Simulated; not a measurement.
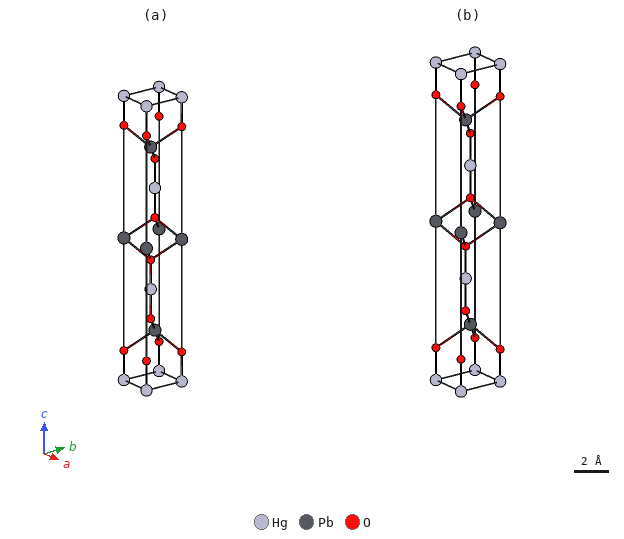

The structure of a crystal of HgPbO$_{2}$ (a generated structure, set up in R-3m) (coarse preliminary run) before (left) and after (right) a relaxation, at one scale.

The picture is a ball-and-stick view of the conventional cell (3 times the calculation's cell), seen slightly off an axis. Lengths and directions refer to the drawn axes.

Computed with DFT PBE, scalar-relativistic, plane waves, PAW.

Input
```yaml
crystal:
  lattice:
    - [1.7597083938, 1.0159681149, 5.8307004535]
    - [-1.7597083938, 1.0159681149, 5.8307004535]
    - [0.0, -2.0319362297, 5.8307004535]
  atoms:
    - { symbol: Hg, position: [0.0, 0.0, 0.0] }
    - { symbol: Pb, position: [0.5, 0.5, 0.5] }
    - { symbol: O, position: [0.10367943, 0.10367943, 0.10367943] }
    - { symbol: O, position: [0.89632057, 0.89632057, 0.89632057] }
basis:
  ecutwfc: 420
kpoints:
  mp_grid: { grid: [6, 6, 6] }
hamiltonian:
  xc: pbe
scf:
  occupations: { method: gaussian, width: 0.1 }
output:
  forces: true
  stress: true
  eigenvalues: true
relax:
  adjacent_minimum: "off"
  f_tol: 0.05
  max_steps: 80
  cell: { stress_tol: 0.5 }
```

> Describe what moved and what it gained.

Over 7 accepted moves (9 points after the start) the energy falls by 2.482 eV per cell of the calculation. Largest force component: 2.5 eV/Å at the start, 0.017 eV/Å at the end. The pressure goes from 45.53 to 0.06 GPa. The SCF was repeated twice at an unchanged geometry on a basis and grid sized afresh for the cell, which shifted the energy by 0.178 eV per cell of the calculation at most. The largest moves relative to the cell, 0.039 Å, are those of O3 and O4. O4 goes along +c. Hg and Pb stay in place. Cell: a = b 3.519 → 3.909 Å (+11.1 %), c 17.492 → 19.546 Å (+11.7 %). Volume +37.9 %. Some distances before and after: Pb2–O3 2.311 → 2.590 Å, Hg1–O3 1.814 → 1.987 Å. The space group stays R-3m (No. 166).

The PBE cell relaxation behind this (4 atoms in its input) took 19 s of wall time on one thread (processor not recorded). The program was a development build.
